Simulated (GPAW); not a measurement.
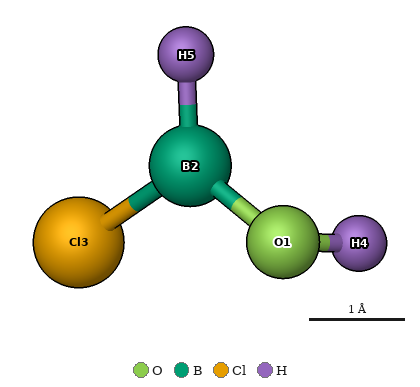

**Figure 1.** The input geometry (ball-and-stick view, seen at a tilt; atoms are numbered from 1 in the order of the input).

Run report: BH$_{2}$ClO, property calculation

System: BH$_{2}$ClO, SMILES OBCl.
Method: revPBE/real-space grid, RKS, dispersion D3(0), scalar-relativistic datasets (GPAW 26.7.0).

The geometry comes from this level: UFF from SMILES. Figures and captions count atoms from 1; the log counts them from 0 in places.

**Input file (sp.py)**
```python
import numpy as np
from ase import Atoms
from ase.calculators.mixing import SumCalculator
from ase.io import write
from ase.units import Debye
from dftd3.ase import DFTD3
from gpaw import GPAW
from gpaw.analyse.hirshfeld import HirshfeldPartitioning
from rdkit import Chem
from rdkit.Chem import AllChem

# Atomic positions
rd = Chem.AddHs(Chem.MolFromSmiles('OBCl'))
AllChem.EmbedMolecule(rd, randomSeed=11)
AllChem.UFFOptimizeMolecule(rd)
atoms = Atoms([a.GetSymbol() for a in rd.GetAtoms()], positions=rd.GetConformer().GetPositions())
write('start.xyz', atoms)
atoms.set_cell([13.0, 13.0, 13.0])
atoms.center()

# Calculator
gpaw_calc = GPAW(mode='fd', h=0.16, xc='revPBE', maxiter=150, legacy_gpaw=True, txt='-')
atoms.calc = SumCalculator([DFTD3(method='revPBE', damping='d3zero'), gpaw_calc])

energy = atoms.get_potential_energy()
print(f'Energy: {energy:.5f} eV')
dipole = gpaw_calc.get_dipole_moment(atoms) / Debye
print(f'Dipole                  {np.linalg.norm(dipole):.3f} D')
homo, lumo = gpaw_calc.get_homo_lumo()
print(f'HOMO: {homo:.3f} eV')
print(f'LUMO: {lumo:.3f} eV')
print(f'Gap: {lumo - homo:.3f} eV')
hirshfeld = HirshfeldPartitioning(gpaw_calc)
charges = hirshfeld.get_charges()
volumes = hirshfeld.get_effective_volume_ratios()
for symbol, q, v in zip(atoms.symbols, charges, volumes):
    print(f'{symbol:2} charge {q:7.3f}  volume ratio {v:6.3f}')
```

Launch command:
```bash
python3 -u sp.py | tee sp.out
```

**What the program printed**
```
___ ___ ___ _ _ _
 |   |   |_  | | | |
 | | | | | . | | | |
 |__ |  _|___|_____|  26.7.0
 |___|_|

units:  Angstrom and eV
cores:  1
OpenMP: False

Versions:
  Python: 3.12.14
  ASE:    3.29.0
  Numpy:  2.5.5
  Scipy:  1.18.1
  Libxc:  7.0.0

Input parameters:
  h: 0.16
  maxiter: 150
  mode: fd
  xc: revPBE

System changes: positions, numbers, cell, pbc, initial_charges, initial_magmoms

Initialize ...

species:
  O:
    name:    Oxygen
    Z:       8.0
    valence: 6
    core:    2
    charge:  0.0  # [|e|]
    file:    O.revPBE.gz
    compensation charges:
      type: gauss
      rc: 0.21  # [Å]
      lmax: 2
    cutoffs:
      filter: 1.17  # [Å]
      core: 0.83  # [Å]
    projectors
    | kind |    occ | energy [eV] | rcut [Å] |
    |------|--------|-------------|----------|
    |   2s |  2.000 |     -23.998 |    0.688 |
    |   2p |  4.000 |      -8.969 |    0.598 |
    |    s |        |       3.214 |    0.688 |
    |    p |        |      18.243 |    0.598 |
    |    d |        |       0.000 |    0.619 |

    Using partial waves for O as LCAO basis

  B:
    name:    Boron
    Z:       5.0
    valence: 3
    core:    2
    charge:  0.0  # [|e|]
    file:    B.revPBE.gz
    compensation charges:
      type: gauss
      rc: 0.20  # [Å]
      lmax: 2
    cutoffs:
      filter: 1.14  # [Å]
      core: 1.38  # [Å]
    projectors
    | kind |    occ | energy [eV] | rcut [Å] |
    |------|--------|-------------|----------|
    |   2s |  2.000 |      -9.465 |    0.635 |
    |   2p |  1.000 |      -3.568 |    0.635 |
    |    s |        |      17.746 |    0.635 |
    |    p |        |      23.644 |    0.635 |
    |    d |        |       0.000 |    0.635 |

    Using partial waves for B as LCAO basis

  Cl:
    name:    Chlorine
    Z:       17.0
    valence: 7
    core:    10
    charge:  0.0  # [|e|]
    file:    Cl.revPBE.gz
    compensation charges:
      type: gauss
      rc: 0.25  # [Å]
      lmax: 2
    cutoffs:
      filter: 1.40  # [Å]
      core: 1.49  # [Å]
    projectors
    | kind |    occ | energy [eV] | rcut [Å] |
    |------|--------|-------------|----------|
    |   3s |  2.000 |     -20.668 |    0.794 |
    |   3p |  5.000 |      -8.559 |    0.794 |
    |    s |        |       6.544 |    0.794 |
    |    p |        |      18.652 |    0.794 |
    |    d |        |       0.000 |    0.794 |

    Using partial waves for Cl as LCAO basis

  H:
    name:    Hydrogen
    Z:       1.0
    valence: 1
    core:    0
    charge:  0.0  # [|e|]
    file:    H.revPBE.gz
    compensation charges:
      type: gauss
      rc: 0.15  # [Å]
      lmax: 2
    cutoffs:
      filter: 0.85  # [Å]
      core: 0.53  # [Å]
    projectors
    | kind |    occ | energy [eV] | rcut [Å] |
    |------|--------|-------------|----------|
    |   1s |  1.000 |      -6.547 |    0.476 |
    |    s |        |      20.664 |    0.476 |
    |    p |        |       0.000 |    0.476 |

    Using partial waves for H as LCAO basis

Reference energy: -15296.249270  # eV

Spin-paired calculation

Convergence criteria:
 Maximum [total energy] change in last 3 cyles: 0.0005 eV / valence electron
 Maximum integral of absolute [dens]ity change: 0.0001 electrons / valence electron
 Maximum integral of absolute [eigenst]ate change: 4e-08 eV^2 / valence electron
 Maximum number of scf [iter]ations: 150
 (Square brackets indicate name in SCF output, whereas a 'c' in
 the SCF output indicates the quantity has converged.)

Symmetries present (total): 1

  ( 1  0  0)
  ( 0  1  0)
  ( 0  0  1)

1 k-point (Gamma)
1 k-point in the irreducible part of the Brillouin zone
       k-points in crystal coordinates                weights
   0:     0.00000000    0.00000000    0.00000000          1/1

Wave functions: Uniform real-space grid
  Kinetic energy operator: 6*3+1=19 point O(h^6) finite-difference Laplacian
  ScaLapack parameters: grid=1x1, blocksize=None
  Wavefunction extrapolation:
    Improved wavefunction reuse through dual PAW basis

Occupation numbers: # Zero width

Eigensolver
   Davidson(niter=2)

Densities:
  Coarse grid: 80*80*80 grid
  Fine grid: 160*160*160 grid
  Total Charge: 0.000000

Density mixing:
  Method: separate
  Backend: msr1
  Linear mixing parameter: 0.05
  old densities: 10
  Width of damping distribution: 1.1
  Damping of long wavelength oscillations: 1  # (no daming)

Hamiltonian:
  XC and Coulomb potentials evaluated on a 160*160*160 grid
  Using the revPBE Exchange-Correlation functional
  Interpolation: tri-quintic (5. degree polynomial)
  Poisson solver: FastPoissonSolver using
    Stencil: 6*3+1=19 point O(h^6) finite-difference Laplacian
    FFT axes: []
    FST axes: [np.int64(0), np.int64(1), np.int64(2)]

XC parameters: revPBE with 2 nearest neighbor stencil

Memory estimate:
  Process memory now: 591.63 MiB
  Calculator: 370.66 MiB
    Density: 180.38 MiB
      Arrays: 99.53 MiB
      Localized functions: 5.62 MiB
      Mixer: 75.23 MiB
    Hamiltonian: 65.52 MiB
      Arrays: 65.10 MiB
      XC: 0.00 MiB
      Poisson: 0.00 MiB
      vbar: 0.42 MiB
    Wavefunctions: 124.76 MiB
      Arrays psit_nG: 52.66 MiB
      Eigensolver: 71.49 MiB
      Projections: 0.01 MiB
      Projectors: 0.61 MiB

Total number of cores used: 1

Number of atoms: 5
Number of atomic orbitals: 14
Number of bands in calculation: 14
Number of valence electrons: 18
Bands to converge: occupied

... initialized

Initializing position-dependent things.

Density initialized from atomic densities
Creating initial wave functions:
  14 bands from LCAO basis set

         .-------------------------------.
        /|                               |
       / |                               |
      /  |                               |
     /   |                               |
    /    |                               |
   /     |                               |
  /      |                               |
 *       |                               |
 |       |                               |
 |       |                               |
 |       |            H                  |
 |       |       H   B                   |
 |       |        O     Cl               |
 |       |                               |
 |       |                               |
 |       .-------------------------------.
 |      /                               /
 |     /                               /
 |    /                               /
 |   /                               /
 |  /                               /
 | /                               /
 |/                               /
 *-------------------------------*

Atomic positions and initial magnetic moments

Positions:
   0 O      5.288883    5.912037    6.063626    ( 0.0000,  0.0000,  0.0000)
   1 B      6.598866    6.468817    6.387834    ( 0.0000,  0.0000,  0.0000)
   2 Cl     8.086070    5.380058    6.400920    ( 0.0000,  0.0000,  0.0000)
   3 H      4.913930    5.631674    6.936374    ( 0.0000,  0.0000,  0.0000)
   4 H      6.708402    7.619942    6.629657    ( 0.0000,  0.0000,  0.0000)

Unit cell:
           periodic     x           y           z      points  spacing
  1. axis:    no    13.000000    0.000000    0.000000    80     0.1625
  2. axis:    no     0.000000   13.000000    0.000000    80     0.1625
  3. axis:    no     0.000000    0.000000   13.000000    80     0.1625

  Lengths:  13.000000  13.000000  13.000000
  Angles:   90.000000  90.000000  90.000000

Effective grid spacing dv^(1/3) = 0.1625

iter:   1 00:00:26   -25.478535
iter:   2 00:00:33   -25.164246   +0.16  -0.84
iter:   3 00:00:42   -23.762491   +0.44  -0.87
iter:   4 00:00:50   -23.673486   -0.26  -1.27
iter:   5 00:00:58   -23.672161   -0.50  -1.56
iter:   6 00:01:07   -23.670049c  -1.30  -2.08
iter:   7 00:01:16   -23.670077c  -1.91  -2.52
iter:   8 00:01:24   -23.670054c  -2.62  -2.86
iter:   9 00:01:33   -23.670060c  -2.77  -3.11
iter:  10 00:01:42   -23.670051c  -3.46  -3.40
iter:  11 00:01:52   -23.670054c  -3.94  -3.83
iter:  12 00:02:02   -23.670055c  -4.31  -4.24c
iter:  13 00:02:11   -23.670056c  -4.70  -4.30c
iter:  14 00:02:20   -23.670056c  -5.06  -4.61c
iter:  15 00:02:29   -23.670056c  -5.41  -4.74c
iter:  16 00:02:39   -23.670057c  -5.81  -4.88c
iter:  17 00:02:50   -23.670057c  -6.17  -5.09c
iter:  18 00:03:00   -23.670057c  -6.45  -5.14c
iter:  19 00:03:10   -23.670057c  -6.77  -5.29c
iter:  20 00:03:21   -23.670057c  -7.18  -5.19c
iter:  21 00:03:29   -23.670057c  -7.36  -5.76c
iter:  22 00:03:39   -23.670057c  -7.77c -6.03c

Converged after 22 iterations.

Dipole moment: (-0.169124, 0.084033, 0.281386) |e|*Ang

Energy contributions relative to reference atoms: (reference = -15296.249270)

Kinetic:        +18.285296
Potential:      -22.781569
External:        +0.000000
XC:             -19.716992
Entropy (-ST):   +0.000000
Local:           +0.543208
SIC:             +0.000000
--------------------------
Free energy:    -23.670057
Extrapolated:   -23.670057

 Band  Eigenvalues  Occupancy
    0    -25.51067    2.00000
    1    -20.79807    2.00000
    2    -13.61167    2.00000
    3    -11.74936    2.00000
    4    -10.37011    2.00000
    5     -9.85491    2.00000
    6     -8.33863    2.00000
    7     -7.68848    2.00000
    8     -7.36493    2.00000
    9     -2.51806    0.00000
   10     -0.95349    0.00000
   11      0.09318    0.00000
   12      0.16476    0.00000
   13      0.74340    0.00000

Fermi level: -4.94149

Gap: 4.847 eV
Transition (v -> c):
  (s=0, k=0, n=8, [0.00, 0.00, 0.00]) -> (s=0, k=0, n=9, [0.00, 0.00, 0.00])
No difference between direct/indirect transitions
Energy: -23.75798 eV
Dipole                  1.628 D
HOMO: -7.365 eV
LUMO: -2.518 eV
Gap: 4.847 eV
O  charge  -0.241  volume ratio  0.923
B  charge   0.210  volume ratio  0.802
Cl charge  -0.088  volume ratio  0.991
H  charge   0.166  volume ratio  0.638
H  charge  -0.045  volume ratio  0.678
```

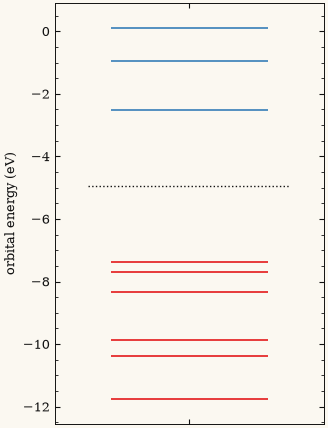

**Figure 2.** Orbital energies near the frontier; the dotted line parts filled from empty levels, and levels within 0.02 eV of each other stand side by side. Highest filled −7.36 eV, lowest empty −2.52 eV, 4.84 eV apart.

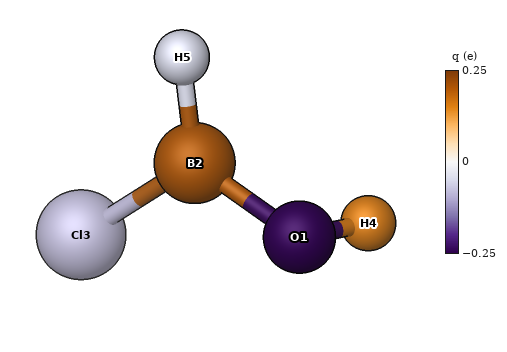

**Figure 3.** Hirshfeld charges, as the colour of each atom (ball-and-stick view, seen at a tilt; atoms are numbered from 1 in the order of the input). By element: O −0.24, B +0.21, Cl −0.09 and H −0.05 to +0.17 e.

**Key numbers**

```tsv
quantity	value
outcome	converged
energy relative to the program's reference atoms	−23.7580 eV
dispersion energy	−0.003231 hartree
HOMO	−7.36 eV
LUMO	−2.52 eV
dipole moment	1.63 D
hardware	1 thread of AMD EPYC (Zen 3), 189 GiB of memory available, shared host
wall time	4.2 min
peak memory	1.3 GiB
```
